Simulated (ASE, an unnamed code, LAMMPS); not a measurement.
**bare LiF nanowire along [001] (256 atoms): close-ups with forces and charges**

The cell holds 256 atoms: 128 Li and 128 F. Its edges and angles: a = 23.095 Å, b = 23.095 Å, c = 8.091 Å, α = 90.0°, β = 90.0°, γ = 90.0°. It derives from LiF (rock-salt). Square section of size parameter 8.03 Å cut from rock-salt LiF (a = 4.027 Å) along [001], 2 periods, 9 Å of vacuum; minimised with a classical potential (one cell length free). Vacuum lies along a and b. The structure repeats along c.

Method: Kohn-Sham DFT, PBE, PAW (set soft_2), plane waves (unnamed code; cutoff 420 eV, Γ point, fixed occupations), at the geometry as built.

The whole cell was solved; only parts of it are printed.

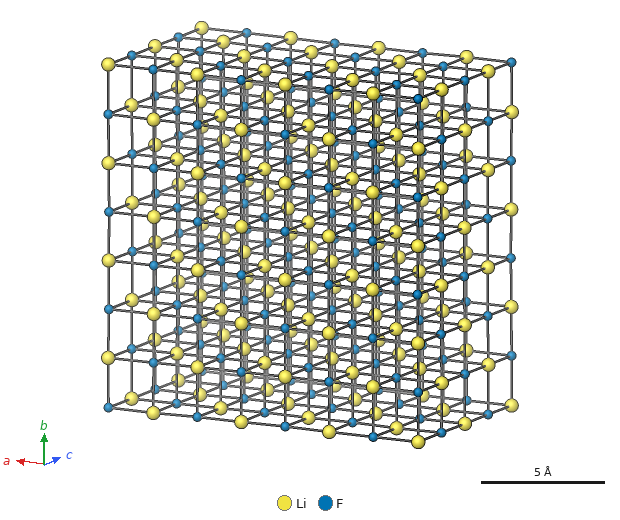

The whole cell (lithium yellow, fluorine blue). Some periodic images of atoms are drawn too.

The surroundings of F256, which has 4 bonded neighbours where the commonest count for F is 6, nearest first, numbered as they follow in the input and with coordinates relative to it.

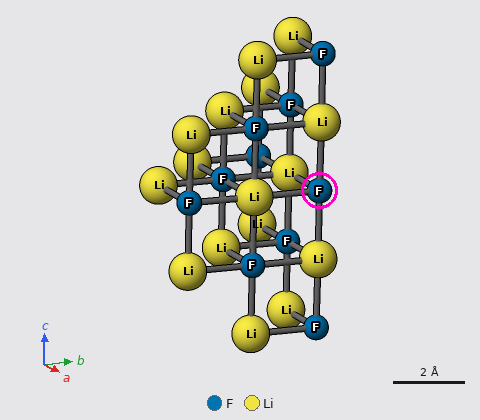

The atoms of the table, within 4.6 Å (arrows a, b, c point along x, y, z); some may hide others; the central atom is ringed.

```csv
atom,x,y,z,distance (Å),bonds,Löwdin charge (e),Fx,Fy,Fz (eV/Å)
F256,0.00,0.00,0.00,0.00,4,-0.76,0.057,0.057,0.000
Li253,0.01,0.01,2.02,2.02,4,0.85,-0.550,-0.550,0.000
Li255,0.01,0.01,-2.02,2.02,4,0.85,-0.550,-0.550,0.000
Li223,-2.07,0.02,0.00,2.07,5,0.81,0.054,-0.428,0.000
Li252,0.02,-2.07,0.00,2.07,5,0.81,-0.428,0.054,0.000
F218,-2.06,0.01,2.02,2.89,5,-0.75,0.048,0.277,0.000
F246,0.01,-2.06,2.02,2.89,5,-0.75,0.277,0.048,0.000
F222,-2.06,0.01,-2.02,2.89,5,-0.75,0.048,0.277,0.000
F250,0.01,-2.06,-2.02,2.89,5,-0.75,0.277,0.048,0.000
F216,-2.08,-2.08,0.00,2.93,6,-0.73,0.092,0.092,0.000
Li203,-2.08,-2.08,2.02,3.57,6,0.77,0.041,0.041,0.000
Li211,-2.08,-2.08,-2.02,3.57,6,0.77,0.041,0.041,0.000
F254,0.00,0.00,-4.05,4.05,4,-0.76,0.057,0.057,0.000
F254,0.00,0.00,4.05,4.05,4,-0.76,0.057,0.057,0.000
F224,-4.09,-0.02,0.00,4.09,5,-0.74,-0.008,0.324,0.000
F251,-0.02,-4.09,0.00,4.09,5,-0.74,0.324,-0.008,0.000
Li219,-2.07,0.02,-4.05,4.54,5,0.81,0.054,-0.428,0.000
Li248,0.02,-2.07,-4.05,4.54,5,0.81,-0.428,0.054,0.000
Li219,-2.07,0.02,4.05,4.54,5,0.81,0.054,-0.428,0.000
Li248,0.02,-2.07,4.05,4.54,5,0.81,-0.428,0.054,0.000
Li217,-4.09,0.00,2.02,4.57,5,0.81,-0.003,-0.399,0.000
Li245,0.00,-4.09,2.02,4.57,5,0.81,-0.399,-0.003,0.000
Li221,-4.09,0.00,-2.02,4.57,5,0.81,-0.003,-0.399,0.000
Li249,0.00,-4.09,-2.02,4.57,5,0.81,-0.399,-0.003,0.000
Li215,-4.10,-2.09,0.00,4.60,6,0.78,0.011,0.054,0.000
Li213,-2.09,-4.10,0.00,4.60,6,0.78,0.054,0.011,0.000
```

The column of bonds counts only the pairs F-Li within 2.46 Å; other neighbours, such as metal atoms beside each other in a compound, aren't counted, and periodic images can show an atom twice.

The surroundings of Li1, which bears the longest force, nearest first, numbered as they follow in the input and with coordinates relative to it.

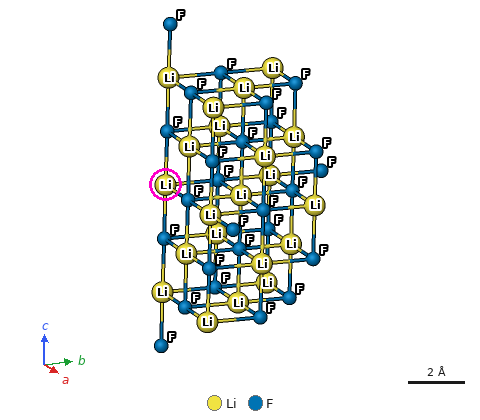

The atoms of the table, within 6.2 Å (arrows a, b, c point along x, y, z); some may hide others; the central atom is ringed.

```
atom      x      y      z  distance (Å)  bonds  Löwdin charge (e)      Fx      Fy  Fz (eV/Å)
 Li1   0.00   0.00   0.00          0.00      4               0.85   0.550   0.550      0.000
  F4   0.01   0.01  -2.02          2.02      4              -0.76  -0.057  -0.057      0.000
  F2   0.01   0.01   2.02          2.02      4              -0.76  -0.057  -0.057      0.000
  F5   0.00   2.07   0.00          2.07      5              -0.75  -0.277  -0.048      0.000
 F34   2.07   0.00   0.00          2.07      5              -0.75  -0.048  -0.277      0.000
Li39   2.07  -0.01  -2.02          2.90      5               0.81  -0.054   0.428      0.000
Li11  -0.01   2.07  -2.02          2.90      5               0.81   0.428  -0.054      0.000
Li35   2.07  -0.01   2.02          2.90      5               0.81  -0.054   0.428      0.000
 Li7  -0.01   2.07   2.02          2.90      5               0.81   0.428  -0.054      0.000
Li41   2.08   2.08   0.00          2.95      6               0.77  -0.041  -0.041      0.000
 F54   2.08   2.08  -2.02          3.57      6              -0.73  -0.092  -0.092      0.000
 F46   2.08   2.08   2.02          3.57      6              -0.73  -0.092  -0.092      0.000
 Li3   0.00   0.00  -4.05          4.05      4               0.85   0.550   0.550      0.000
 Li3   0.00   0.00   4.05          4.05      4               0.85   0.550   0.550      0.000
 Li6   0.01   4.10   0.00          4.10      5               0.81   0.399   0.003      0.000
Li33   4.10   0.01   0.00          4.10      5               0.81   0.003   0.399      0.000
  F9   0.00   2.07  -4.05          4.54      5              -0.75  -0.277  -0.048      0.000
 F38   2.07   0.00  -4.05          4.54      5              -0.75  -0.048  -0.277      0.000
  F9   0.00   2.07   4.05          4.54      5              -0.75  -0.277  -0.048      0.000
 F38   2.07   0.00   4.05          4.54      5              -0.75  -0.048  -0.277      0.000
 F12   0.03   4.10  -2.02          4.57      5              -0.74  -0.324   0.008      0.000
 F40   4.10   0.03  -2.02          4.57      5              -0.74   0.008  -0.324      0.000
  F8   0.03   4.10   2.02          4.57      5              -0.74  -0.324   0.008      0.000
 F36   4.10   0.03   2.02          4.57      5              -0.74   0.008  -0.324      0.000
 F42   4.11   2.10   0.00          4.61      6              -0.73  -0.012  -0.124      0.000
 F44   2.10   4.11   0.00          4.61      6              -0.73  -0.124  -0.012      0.000
Li49   2.08   2.08  -4.05          5.01      6               0.77  -0.041  -0.041      0.000
Li49   2.08   2.08   4.05          5.01      6               0.77  -0.041  -0.041      0.000
Li53   4.11   2.10  -2.02          5.04      6               0.78  -0.011  -0.054      0.000
Li45   4.11   2.10   2.02          5.04      6               0.78  -0.011  -0.054      0.000
Li47   2.10   4.11   2.02          5.04      6               0.78  -0.054  -0.011      0.000
Li55   2.10   4.11  -2.02          5.04      6               0.78  -0.054  -0.011      0.000
Li10   0.01   4.10  -4.05          5.76      5               0.81   0.399   0.003      0.000
Li37   4.10   0.01  -4.05          5.76      5               0.81   0.003   0.399      0.000
Li10   0.01   4.10   4.05          5.76      5               0.81   0.399   0.003      0.000
Li37   4.10   0.01   4.05          5.76      5               0.81   0.003   0.399      0.000
Li43   4.12   4.12   0.00          5.82      6               0.78  -0.014  -0.014      0.000
  F2   0.01   0.01  -6.07          6.07      4              -0.76  -0.057  -0.057      0.000
  F4   0.01   0.01   6.07          6.07      4              -0.76  -0.057  -0.057      0.000
 F13   0.04   6.13   0.00          6.13      5              -0.74  -0.325   0.005      0.000
 F98   6.13   0.04   0.00          6.13      5              -0.74   0.005  -0.325      0.000
 F50   4.11   2.10  -4.05          6.13      6              -0.73  -0.012  -0.124      0.000
 F52   2.10   4.11  -4.05          6.13      6              -0.73  -0.124  -0.012      0.000
 F50   4.11   2.10   4.05          6.13      6              -0.73  -0.012  -0.124      0.000
 F52   2.10   4.11   4.05          6.13      6              -0.73  -0.124  -0.012      0.000
 F48   4.12   4.12   2.02          6.16      6              -0.73  -0.017  -0.017      0.000
 F56   4.12   4.12  -2.02          6.16      6              -0.73  -0.017  -0.017      0.000
```

The column of bonds counts only the pairs F-Li within 2.46 Å; other neighbours, such as metal atoms beside each other in a compound, aren't counted, and periodic images can show an atom twice.

Local excerpt of 46 atoms (numbers count through the whole input) about Li143, picked at random; x, y, z are measured from there.

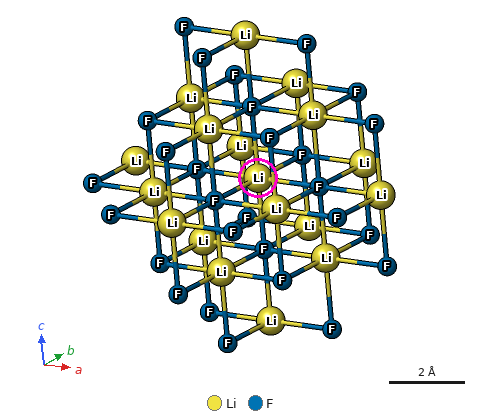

The atoms of the table, within 4.5 Å (arrows a, b, c point along x, y, z); some may hide others; the central atom is ringed.

| atom | x | y | z | distance (Å) | bonds | Löwdin charge (e) | Fx | Fy | Fz (eV/Å) |
| --- | --- | --- | --- | --- | --- | --- | --- | --- | --- |
| Li143 | 0.00 | 0.00 | 0.00 | 0.00 | 6 | 0.78 | -0.001 | 0.056 | 0.000 |
| F142 | 0.00 | -2.02 | 0.00 | 2.02 | 6 | -0.73 | -0.003 | 0.017 | 0.000 |
| F144 | 2.02 | 0.00 | 0.00 | 2.02 | 6 | -0.73 | 0.002 | 0.121 | 0.000 |
| F80 | -2.02 | 0.01 | 0.00 | 2.02 | 6 | -0.73 | -0.012 | 0.124 | 0.000 |
| F148 | 0.00 | 0.00 | 2.02 | 2.02 | 6 | -0.73 | -0.002 | 0.121 | 0.000 |
| F140 | 0.00 | 0.00 | -2.02 | 2.02 | 6 | -0.73 | -0.002 | 0.121 | 0.000 |
| F156 | 0.00 | 2.07 | 0.00 | 2.07 | 5 | -0.74 | 0.005 | 0.325 | 0.000 |
| Li77 | -2.01 | -2.01 | 0.00 | 2.85 | 6 | 0.78 | -0.014 | 0.014 | 0.000 |
| Li141 | 2.02 | -2.02 | 0.00 | 2.85 | 6 | 0.78 | 0.004 | 0.016 | 0.000 |
| Li145 | 0.00 | -2.02 | 2.02 | 2.86 | 6 | 0.78 | -0.004 | 0.016 | 0.000 |
| Li137 | 0.00 | -2.02 | -2.02 | 2.86 | 6 | 0.78 | -0.004 | 0.016 | 0.000 |
| Li147 | 2.02 | 0.00 | 2.02 | 2.86 | 6 | 0.78 | 0.001 | 0.056 | 0.000 |
| Li139 | 2.02 | 0.00 | -2.02 | 2.86 | 6 | 0.78 | 0.001 | 0.056 | 0.000 |
| Li83 | -2.02 | 0.01 | 2.02 | 2.86 | 6 | 0.78 | -0.011 | 0.054 | 0.000 |
| Li75 | -2.02 | 0.01 | -2.02 | 2.86 | 6 | 0.78 | -0.011 | 0.054 | 0.000 |
| Li155 | 2.02 | 2.08 | 0.00 | 2.90 | 5 | 0.82 | -0.001 | -0.397 | 0.000 |
| Li157 | 0.00 | 2.08 | 2.02 | 2.90 | 5 | 0.82 | 0.001 | -0.397 | 0.000 |
| Li153 | 0.00 | 2.08 | -2.02 | 2.90 | 5 | 0.82 | 0.001 | -0.397 | 0.000 |
| Li91 | -2.03 | 2.09 | 0.00 | 2.91 | 5 | 0.81 | 0.003 | -0.399 | 0.000 |
| F82 | -2.01 | -2.01 | 2.02 | 3.49 | 6 | -0.73 | -0.017 | 0.017 | 0.000 |
| F74 | -2.01 | -2.01 | -2.02 | 3.49 | 6 | -0.73 | -0.017 | 0.017 | 0.000 |
| F146 | 2.02 | -2.02 | 2.02 | 3.50 | 6 | -0.73 | 0.003 | 0.017 | 0.000 |
| F138 | 2.02 | -2.02 | -2.02 | 3.50 | 6 | -0.73 | 0.003 | 0.017 | 0.000 |
| F158 | 2.02 | 2.07 | 2.02 | 3.53 | 5 | -0.74 | -0.005 | 0.325 | 0.000 |
| F154 | 2.02 | 2.07 | -2.02 | 3.53 | 5 | -0.74 | -0.005 | 0.325 | 0.000 |
| F94 | -2.03 | 2.08 | 2.02 | 3.54 | 5 | -0.74 | 0.008 | 0.324 | 0.000 |
| F90 | -2.03 | 2.08 | -2.02 | 3.54 | 5 | -0.74 | 0.008 | 0.324 | 0.000 |
| Li127 | 0.00 | -4.03 | 0.00 | 4.03 | 6 | 0.78 | -0.003 | 0.003 | 0.000 |
| Li207 | 4.04 | 0.01 | 0.00 | 4.04 | 6 | 0.78 | 0.011 | 0.054 | 0.000 |
| Li79 | -4.05 | 0.02 | 0.00 | 4.05 | 6 | 0.77 | -0.041 | 0.041 | 0.000 |
| Li151 | 0.00 | 0.00 | -4.05 | 4.05 | 6 | 0.78 | -0.001 | 0.056 | 0.000 |
| Li151 | 0.00 | 0.00 | 4.05 | 4.05 | 6 | 0.78 | -0.001 | 0.056 | 0.000 |
| F64 | -2.01 | -4.03 | 0.00 | 4.50 | 6 | -0.73 | -0.017 | 0.003 | 0.000 |
| F78 | -4.03 | -2.01 | 0.00 | 4.50 | 6 | -0.73 | -0.124 | 0.012 | 0.000 |
| F128 | 2.02 | -4.03 | 0.00 | 4.51 | 6 | -0.73 | 0.003 | 0.003 | 0.000 |
| F206 | 4.03 | -2.01 | 0.00 | 4.51 | 6 | -0.73 | 0.017 | 0.017 | 0.000 |
| F132 | 0.00 | -4.03 | 2.02 | 4.51 | 6 | -0.73 | -0.003 | 0.003 | 0.000 |
| F124 | 0.00 | -4.03 | -2.02 | 4.51 | 6 | -0.73 | -0.003 | 0.003 | 0.000 |
| F212 | 4.04 | 0.01 | 2.02 | 4.52 | 6 | -0.73 | 0.012 | 0.124 | 0.000 |
| F204 | 4.04 | 0.01 | -2.02 | 4.52 | 6 | -0.73 | 0.012 | 0.124 | 0.000 |
| F150 | 0.00 | -2.02 | -4.05 | 4.52 | 6 | -0.73 | -0.003 | 0.017 | 0.000 |
| F150 | 0.00 | -2.02 | 4.05 | 4.52 | 6 | -0.73 | -0.003 | 0.017 | 0.000 |
| F152 | 2.02 | 0.00 | -4.05 | 4.52 | 6 | -0.73 | 0.002 | 0.121 | 0.000 |
| F152 | 2.02 | 0.00 | 4.05 | 4.52 | 6 | -0.73 | 0.002 | 0.121 | 0.000 |
| F88 | -2.02 | 0.01 | -4.05 | 4.52 | 6 | -0.73 | -0.012 | 0.124 | 0.000 |
| F88 | -2.02 | 0.01 | 4.05 | 4.52 | 6 | -0.73 | -0.012 | 0.124 | 0.000 |

The column of bonds counts only the pairs F-Li within 2.46 Å; other neighbours, such as metal atoms beside each other in a compound, aren't counted, and periodic images can show an atom twice.

Neighbours are counted within 2.46 Å (F-Li).

Length of the force by element and coordination:

```
element  coordination  atoms  mean length of the force (eV/Å)  spread   least    most
      F           all    128                            0.164   0.121  0.0048   0.325
      F             4      8                           0.0811       0  0.0811  0.0811
      F             5     48                            0.310  0.0201   0.282   0.325
      F             6     72                            0.076  0.0542  0.0048   0.130
     Li           all    128                            0.223   0.228  0.0048   0.778
     Li             4      8                            0.778       0   0.778   0.778
     Li             5     48                            0.409  0.0157   0.397   0.431
     Li             6     72                           0.0373   0.021  0.0048  0.0575
```

Löwdin charges by element and coordination (they lack the spilled electrons, 0.030 e an atom on average):

```csv
element,coordination,atoms,mean charge (e),spread,least,most
F,all,128,-0.737,0.0092,-0.758,-0.726
F,4,8,-0.758,0,-0.758,-0.758
F,5,48,-0.744,0.0018,-0.747,-0.743
F,6,72,-0.729,0.0026,-0.734,-0.726
Li,all,128,0.795,0.0217,0.771,0.846
Li,4,8,0.846,0,0.846,0.846
Li,5,48,0.814,0.0021,0.811,0.816
Li,6,72,0.778,0.0032,0.771,0.782
```

Only the Γ point is sampled, in a cell whose periodic width is 8 Å. The Löwdin charges lack the electrons that the projection spills, 0.030 e an atom on average.

The run (unnamed code, SCF and DOS, PBE, LiF, 256 atoms, k-mesh 1×1×1, cutoff 420 eV) took 1.9 min on 8 threads of Arm Neoverse V2, shared host.

[Logs are printed without paths, hosts, clocks, repeated set-up lines and the standing remarks that a program may print on its own settings, such as how far it seeks lower states.]

[Hosts, paths, dates, database ids (printed as entryN), source tags and the programs' standing remarks are cut or masked in the printed files.]
